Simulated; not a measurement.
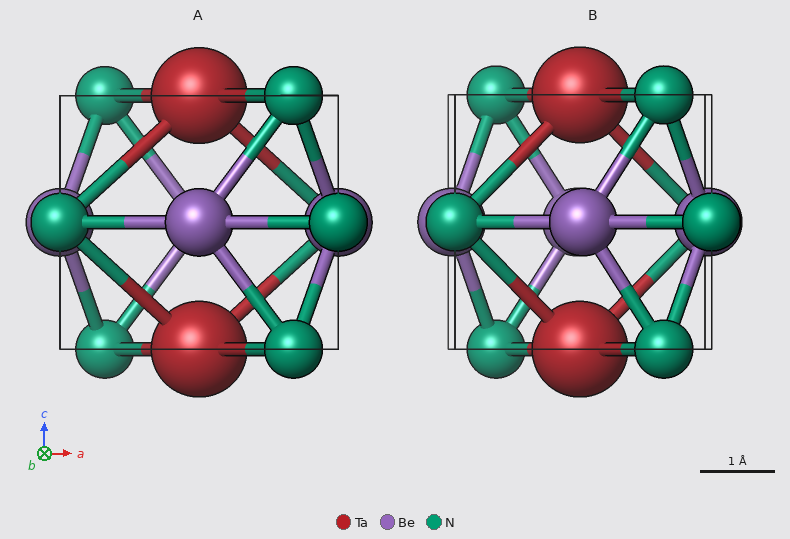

Two geometries of solid TaBe2N3 (built on the CeAl2Cu3-65 type type), drawn at one scale. One is the start of a relaxation, the other its converged end. The picture is a ball-and-stick view of the cell of the calculation, seen along the b axis.

Computed with an electronic-structure code, DFT, PBEsol, plane waves, PAW. (plane-wave cutoff 420 eV; k-point mesh 6 × 6 × 6; occupations fermi dirac; smearing width 0.03 eV; no spin polarisation; cell and atoms relaxed; force threshold 0.01 eV/Å; at most 120 steps)

> Which one is relaxed?

Structure B is the relaxed one. The largest moves relative to the cell, 0.14 Å, are those of N atoms. Ta and Be stay in place. The drawn cell changes as follows: a = b 4.306 → 4.018 Å (−6.7 %), c 3.456 → 3.464 Å (+0.2 %), γ 118.2° → 120.8°; the volume changes by −14.9 %. Near-neighbour distances that change, for instance: N–Ta 2.505 → 2.227 Å, N–Ta 2.805 → 2.634 Å, N–Ta 2.510 → 2.355 Å, Be–N 2.153 → 2.009 Å. Bond angles that change, for instance: Ta–N–Ta 123.4° → 114.9°, Ta–N–Ta 76.0° → 82.2°, Ta–N–Ta 104.0° → 97.8°. The space group stays Cmmm (No. 65). The energy falls by 241 meV per atom in 8 accepted moves (10 points after the start). Largest force component: 1.8 eV/Å at the start, under 0.0001 eV/Å at the end. The pressure goes from −27.16 to −0.01 GPa. The SCF was repeated twice at an unchanged geometry on a basis and grid sized afresh for the cell, which shifted the energy by 1.8 meV per atom at most.

Run time: the PBEsol relaxation behind this (6 atoms in its input) took 19 s on 2 threads of Arm Neoverse V1, with a peak memory of 0.37 GiB. Launch command: `dft run input.yaml --threads 2 --pin off --max-ram 2211MiB --backend cpu --events-out ev --progress --plain --runs-dir out`. The host was shared with other jobs. The program was a development build.
